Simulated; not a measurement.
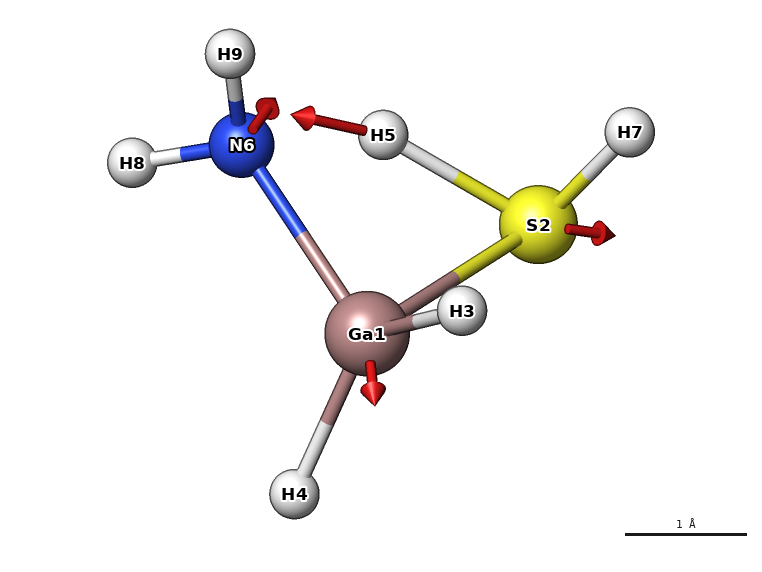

Arrows show the forces on the atoms, 1 Å of arrow for 1 eV/Å; forces under a tenth of the largest aren't drawn. Level of theory: PBE0-D4/def2-SVP.

### On which atom is the force largest, and how large is it?

On H5: 0.75 eV/Å.

### Which bond do the forces act along most?

S2–H5, now 1.526 Å: the forces push its atoms apart, so a first step downhill lengthens it.

List the force components in the frame of the picture (x right, y up, z towards the viewer), in eV/Å.

```json
{"atom": "Ga1", "Fx": "0.04", "Fy": "−0.36", "Fz": "0.30"}
{"atom": "S2", "Fx": "0.40", "Fy": "−0.06", "Fz": "−0.28"}
{"atom": "H3", "Fx": "0.00", "Fy": "0.00", "Fz": "0.01"}
{"atom": "H4", "Fx": "−0.01", "Fy": "0.00", "Fz": "−0.01"}
{"atom": "H5", "Fx": "−0.62", "Fy": "0.14", "Fz": "0.40"}
{"atom": "N6", "Fx": "0.19", "Fy": "0.27", "Fz": "−0.42"}
{"atom": "H7", "Fx": "0.00", "Fy": "0.01", "Fz": "0.00"}
{"atom": "H8", "Fx": "−0.02", "Fy": "0.01", "Fz": "0.00"}
{"atom": "H9", "Fx": "0.01", "Fy": "0.01", "Fz": "0.00"}
```

Run time: the PBE0-D4/def2-SVP run behind this (9 atoms in its input) took 41 s on 4 threads of Arm Neoverse V2. Command: `dft run in.yaml --threads 4 --pin off --events-out ev --progress --plain --max-ram 9574MiB`. The host was shared, so the time is rough. The program was a development build.
